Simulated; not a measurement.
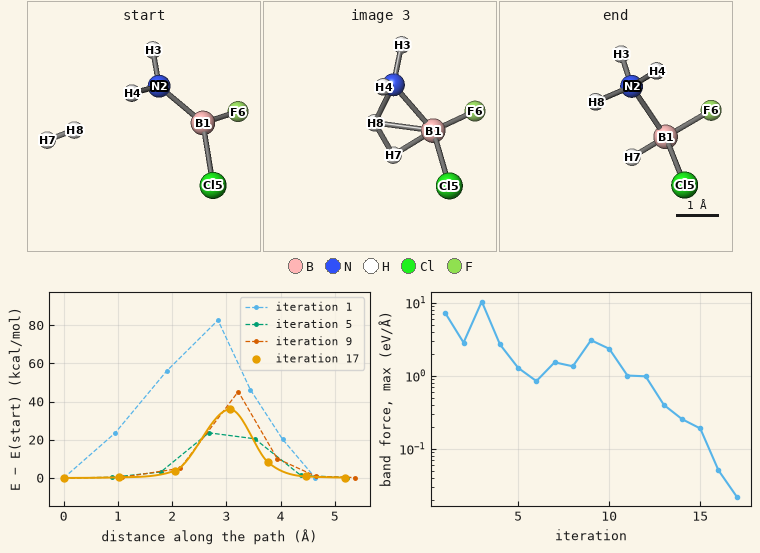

A search for the minimum-energy path of BNH₄ClF, made up at the start of BNH2ClF and H₂ by the nudged elastic band. Images are numbered from 0 (start) to 6 (end). The plot follows the band through its iterations. A ball-and-stick model, seen at a tilt.

Method: RKS PBE-D4/def2-SVP. Set-up: 5 movable images; climbing image; force threshold 0.05 eV/Å; iteration limit 60; starting path through a guess of the saddle point.

Did the band converge, and can the barrier be trusted?

The result is final at these settings. The band converged in 17 iterations. The largest component of the band force went from 7.2 to 0.022 eV/Å. The climbing image converged on the top of the path. Its vibrational analysis gives one imaginary mode (1250i cm⁻¹), as a transition state must have. The first iteration put the highest image at 82.6 kcal/mol. The highest point, image 3, lies 35.9 kcal/mol above the start and 35.7 kcal/mol above the end; the end is at +0.2 kcal/mol relative to the start.

Limits of the set-up: the start holds two separate molecules, 2.7 Å apart at their closest, whose relative position is a soft coordinate.

Wall-clock times: PBE-D4/def2-SVP vibrational analysis, 56 s; PBE-D4/def2-SVP path search (8 atoms), 2.7 min. They ran on one thread of Arm Neoverse V2. This isn't a like-for-like benchmark. The hosts were shared with other jobs. The program was a development build.
